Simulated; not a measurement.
## Lattice dynamics of ZrC (model cell, started as wurtzite)

How does ZrC (model cell, started as wurtzite) vibrate, and is this structure a minimum?

Calculated with an electronic-structure code; DFT PBEsol, scalar-relativistic, plane waves, PAW.

The structure was built from a prototype and need not be the compound's stable phase.

### 1. The structure

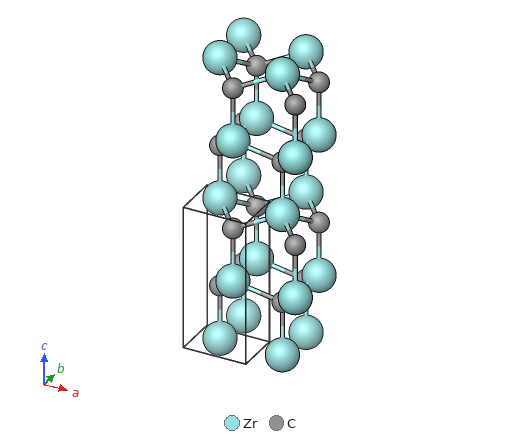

The cell as given, slightly off an axis (zirconium light teal, carbon grey). 2×2×2 cells are drawn. Some periodic images of atoms are drawn too.

### 2. Coarse relaxation

The start is far from rest, so a relaxation with loose tolerances brings it close first.

The input, input.yaml:

```yaml
crystal:
  lattice:
    - [3.40773, 0.0, 0.0]
    - [-1.70387, 2.95118, 0.0]
    - [0.0, 0.0, 5.56482]
  atoms:
    - { symbol: Zr, position: [0.333333, 0.666667, 0.0] }
    - { symbol: Zr, position: [0.666667, 0.333333, 0.5] }
    - { symbol: C, position: [0.333333, 0.666667, 0.375] }
    - { symbol: C, position: [0.666667, 0.333333, 0.875] }
kpoints:
  mp_grid: { grid: [6, 6, 4] }
hamiltonian:
  xc: pbesol
scf:
  occupations: { method: gaussian, width: 0.1 }
output:
  forces: true
  stress: true
  eigenvalues: true
relax:
  adjacent_minimum: "off"
  f_tol: 0.05
  max_steps: 80
  cell: { stress_tol: 0.5 }
```

Command:

```sh
$ dft run input.yaml --threads 4 --pin off --max-ram 7168MiB --backend cpu --events-out ev --progress --plain --runs-dir out
```

Numbers of over 12 decimals in the logs are rounded to 6 here.

The program printed:

```text
[...]
cell:  # Å, volume = 60.2322 Å³
    - [3.851699, 3.2628463055339226e-6, 0]
    - [-1.925852, 3.335668, 0]
    - [0, 0, 4.688065]
  atoms:
    - { symbol: Zr, position: [0.333333, 0.666667, -0.054941] }
    - { symbol: Zr, position: [0.666667, 0.333333, 0.445059] }
    - { symbol: C, position: [0.333333, 0.666667, 0.429941] }
    - { symbol: C, position: [0.666667, 0.333333, 0.929941] }
[key lines of the parts left out:]
SCF converged after 3 iterations
Free energy (F): -8753.069493 eV
Fermi energy:    12.084246 eV
P = ⅓ Tr σ = -0.0057 GPa (-0.057 kbar)
```

The job ended after 8 s (4 threads of Intel Xeon 6975P-C (Granite Rapids), shared host; peak memory 0.45 GiB; 26 s of CPU time).

The steps of the relaxation:

| step | energy less that of the first step (eV) | largest force component (eV/Å) | pressure (GPa) | volume (Å³) |
| --- | --- | --- | --- | --- |
| 1 | 0.0000 | 0.4286 | 26.45 | 55.96 |
| 2 | -0.6544 | 0.3422 | 2.90 | 62.40 |
| 3 | -0.8880 | 0.6335 | -0.95 | 63.05 |
| 4 | -1.1980 | 0.8006 | -2.08 | 62.20 |
| 5 | -1.5007 | 0.6071 | -0.62 | 60.62 |
| 6 | -1.5329 | 0.0772 | 4.26 | 59.05 |
| 7 | -1.5838 | 0.1512 | -1.77 | 60.46 |
| 8 | -1.6004 | 0.0262 | -0.27 | 60.06 |
| 9 | -1.6008 | 0.0041 | 0.03 | 59.99 |
| 10* | -1.6452 | 0.0055 | 0.68 | 59.99 |
| 11 | -1.6455 | 0.0044 | -0.38 | 60.36 |
| 12 | -1.6459 | 0.0000 | -0.01 | 60.23 |
| 13* | -1.6460 | 0.0000 | -0.01 | 60.23 |

Relaxation steps marked * repeat the geometry before them on a plane-wave basis chosen anew for their cell, so energy and pressure can jump there.

The run keeps the 12 symmetry operations that it works with, so distortions that break them were not tested.

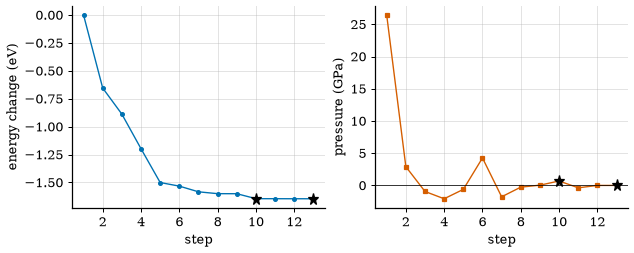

Energy and pressure along the relaxation. Stars mark steps on a basis chosen anew.

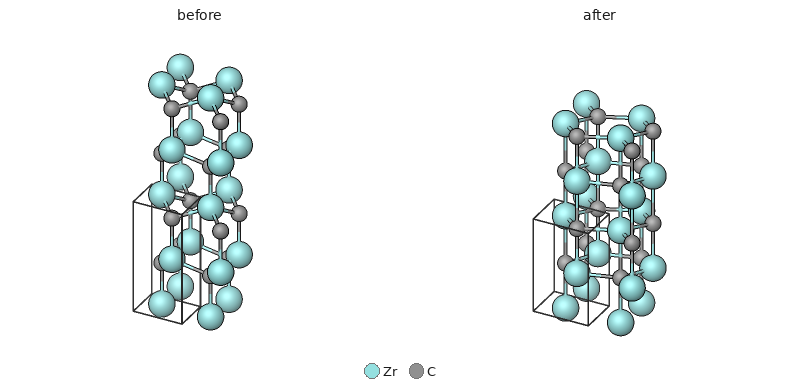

Before and after, at one scale.

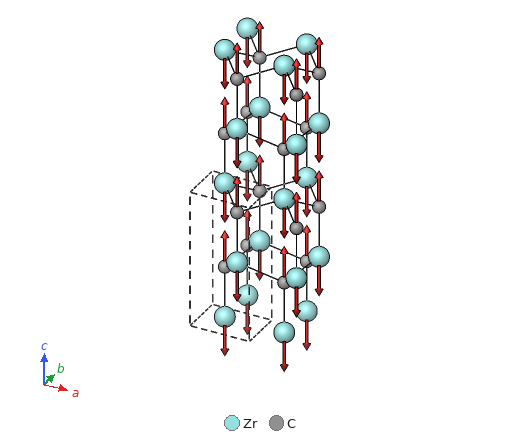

Displacements in the relaxation, exaggerated, measured against the changing cell; the longest in the cell stands for 0.26 Å. 2×2×2 cells are drawn. Some periodic images of atoms are drawn too.

| cell as run | before | after | change |
| --- | --- | --- | --- |
| a (Å) | 3.408 | 3.852 | +13.0 % |
| b (Å) | 3.408 | 3.852 | +13.0 % |
| c (Å) | 5.565 | 4.688 | -15.8 % |
| volume (Å³/atom) | 13.99 | 15.06 | +7.6 % |

The atoms that moved most (Å, as changes of fractional coordinates times the final cell):

| atom | dx | dy | dz | length |
| --- | --- | --- | --- | --- |
| C4 | 0.000 | 0.000 | 0.258 | 0.258 |
| Zr1 | 0.000 | 0.000 | -0.258 | 0.258 |
| Zr2 | 0.000 | 0.000 | -0.258 | 0.258 |
| C3 | 0.000 | 0.000 | 0.258 | 0.258 |

The relaxed structure:

```cif
data_structure
_symmetry_space_group_name_H-M 'P 1'
_symmetry_Int_Tables_number 1
_cell_length_a 3.8517
_cell_length_b 3.8517
_cell_length_c 4.6881
_cell_angle_alpha 90.000
_cell_angle_beta 90.000
_cell_angle_gamma 120.000
_cell_volume 60.23
loop_
_atom_site_label
_atom_site_type_symbol
_atom_site_fract_x
_atom_site_fract_y
_atom_site_fract_z
_atom_site_occupancy
Zr1 Zr 0.33333 0.66667 0.94506 1
Zr2 Zr 0.66667 0.33333 0.44506 1
C3 C 0.33333 0.66667 0.42994 1
C4 C 0.66667 0.33333 0.92994 1
```

Numbers from this step:

- pressure: -0.005711 GPa
- volume per atom: 15.06 Å³
- gap on the k-mesh: 0 eV

In this step the volume went from 13.99 to 15.06 Å³/atom.

### 3. Bringing the structure to rest

The cell and atoms are relaxed, since residual forces and stress would shift the frequencies.

The input, input.yaml:

```yaml
crystal:
  lattice:
    - [3.8516991929, 3.2628e-06, 0.0]
    - [-1.9258524221, 3.3356677173, 0.0]
    - [0.0, 0.0, 4.6880649012]
  atoms:
    - { symbol: Zr, position: [0.3333333333, 0.6666666667, -0.0549412302] }
    - { symbol: Zr, position: [0.6666666667, 0.3333333333, 0.4450587698] }
    - { symbol: C, position: [0.3333333333, 0.6666666667, 0.4299412302] }
    - { symbol: C, position: [0.6666666667, 0.3333333333, 0.9299412302] }
kpoints:
  mp_grid: { grid: [12, 12, 8] }
hamiltonian:
  xc: pbesol
scf:
  occupations: { method: gaussian, width: 0.1 }
output:
  forces: true
  stress: true
  eigenvalues: true
relax:
  adjacent_minimum: "off"
  f_tol: 0.005
  max_steps: 80
  cell: { stress_tol: 0.05 }
```

The program printed:

```text
[...]
Crystal: 4 atoms, lattice volume = 60.232 Å³
Basis set: ecut = 420 eV, 1155 PW (Γ), exchange–correlation on 54×54×64 points (8 copies of the dense FFT grid, shifted against one another)
Bands: 20, of which v1, the nominal top of the filled ones, is band 16 counted from 1 (15 counted from 0)
Symmetry: 12 space group operations
[...]
k-points: 95 of 1152 (time reversal used)
[...]
cell:  # Å, volume = 60.2075 Å³
    - [3.857748, 3.2679136575765334e-6, 0]
    - [-1.928877, 3.340906, 1.21723877742014e-19]
    - [0, 1.7107502522279305e-19, 4.671457]
  atoms:
    - { symbol: Zr, position: [0.333333, 0.666667, -0.060301] }
    - { symbol: Zr, position: [0.666667, 0.333333, 0.439699] }
    - { symbol: C, position: [0.333333, 0.666667, 0.435301] }
    - { symbol: C, position: [0.666667, 0.333333, 0.935301] }
[key lines of the parts left out:]
SCF converged after 3 iterations
Free energy (F): -8753.078302 eV
Fermi energy:    12.006617 eV
P = ⅓ Tr σ = -0.0044 GPa (-0.044 kbar)
```

Elapsed: 27 s, on 4 threads; peak memory 0.55 GiB; 87 s of CPU time.

Step by step:

| step | energy less that of the first step (eV) | largest force component (eV/Å) | pressure (GPa) | volume (Å³) |
| --- | --- | --- | --- | --- |
| 1 | 0.0000 | 0.1084 | 0.02 | 60.23 |
| 2 | -0.0019 | 0.0801 | 0.11 | 60.19 |
| 3 | -0.0018 | 0.0041 | -1.48 | 60.69 |
| 4 | -0.0045 | 0.0022 | 0.30 | 60.12 |
| 5 | -0.0047 | 0.0014 | 0.01 | 60.20 |
| 6 | -0.0047 | 0.0008 | -0.01 | 60.21 |
| 7 | -0.0047 | 0.0004 | 0.00 | 60.21 |
| 8* | -0.0046 | 0.0004 | 0.00 | 60.21 |

Relaxation steps marked * repeat the geometry before them on a plane-wave basis chosen anew for their cell, so energy and pressure can jump there.

The run keeps the 12 symmetry operations that it works with, so distortions that break them were not tested.

| conventional cell, symmetrised | before | after | change |
| --- | --- | --- | --- |
| a (Å) | 3.852 | 3.858 | +0.2 % |
| b (Å) | 3.852 | 3.858 | +0.2 % |
| c (Å) | 4.688 | 4.671 | -0.4 % |
| volume (Å³/atom) | 15.06 | 15.05 | -0.0 % |

The atoms that moved most (Å, as changes of fractional coordinates times the final cell):

| atom | dx | dy | dz | length |
| --- | --- | --- | --- | --- |
| C3 | 0.000 | 0.000 | 0.025 | 0.025 |
| Zr2 | 0.000 | 0.000 | -0.025 | 0.025 |
| Zr1 | 0.000 | 0.000 | -0.025 | 0.025 |
| C4 | 0.000 | 0.000 | 0.025 | 0.025 |

Numbers from this step:

```yaml
pressure: -0.004402 GPa
volume_per_atom: 15.05 Å³
```

In this step the volume went from 15.06 to 15.05 Å³/atom.

### 4. Tight relaxation

Phonons need a cell at rest on their own settings, so the relaxation is repeated with tight tolerances on forces and stress, using the mesh and the filling of the phonon run that follows.

The input, input.yaml:

```yaml
crystal:
  lattice:
    - [3.8577478829, 3.2679e-06, 0.0]
    - [-1.9288767715, 3.340906034, 0.0]
    - [0.0, 0.0, 4.6714573454]
  atoms:
    - { symbol: Zr, position: [0.3333333333, 0.6666666667, -0.0603008015] }
    - { symbol: Zr, position: [0.6666666667, 0.3333333333, 0.4396991985] }
    - { symbol: C, position: [0.3333333333, 0.6666666667, 0.4353008015] }
    - { symbol: C, position: [0.6666666667, 0.3333333333, 0.9353008015] }
kpoints:
  mp_grid: { grid: [12, 12, 8] }
hamiltonian:
  xc: pbesol
scf:
  occupations: { method: methfessel_paxton, width: 0.15 }
output:
  forces: true
  stress: true
  eigenvalues: true
relax:
  adjacent_minimum: "off"
  f_tol: 0.001
  max_steps: 60
  cell: { stress_tol: 0.01 }
```

The program printed:

```text
[...]
Crystal: 4 atoms, lattice volume = 60.208 Å³
Basis set: ecut = 420 eV, 1155 PW (Γ), exchange–correlation on 54×54×64 points (8 copies of the dense FFT grid, shifted against one another)
Bands: 20, of which v1, the nominal top of the filled ones, is band 16 counted from 1 (15 counted from 0)
Symmetry: 12 space group operations
[...]
k-points: 95 of 1152 (time reversal used)
[...]
--- Relaxed structure (5 steps of the walk, 5 accepted, 1 SCFs on fresh bases) ---
[...]
cell:  # Å, volume = 60.2075 Å³
    - [3.857625, 3.267775751873757e-6, 0]
    - [-1.928815, 3.340799, 0]
    - [0, 0, 4.671757]
  atoms:
    - { symbol: Zr, position: [0.333333, 0.666667, -0.060021] }
    - { symbol: Zr, position: [0.666667, 0.333333, 0.439979] }
    - { symbol: C, position: [0.333333, 0.666667, 0.435021] }
    - { symbol: C, position: [0.666667, 0.333333, 0.935021] }
[key lines of the parts left out:]
SCF converged after 6 iterations
Free energy (F): -8753.077232 eV
Fermi energy:    12.013157 eV
P = ⅓ Tr σ = -0.0017 GPa (-0.017 kbar)
```

The job ended after 29 s (4 threads; peak memory 0.52 GiB; 72 s of CPU time).

Little changed from the start: no atom moved by 0.005 Å and no cell edge by 0.1 %.

This step gave:

```
pressure : -0.001713 GPa
```

The largest force component left is 0.14 meV/Å and the pressure is -0.002 GPa, within the tolerances set. The cell now holds 15.05 Å³/atom.

(Continued in part 2 of 2.)

[Logs are printed without paths, hosts, clocks, repeated set-up lines and the standing remarks that a program may print on its own settings, such as how far it seeks lower states.]

[Hosts, paths, dates, database ids (printed as entryN), source tags and the programs' standing remarks are cut or masked in the printed files.]
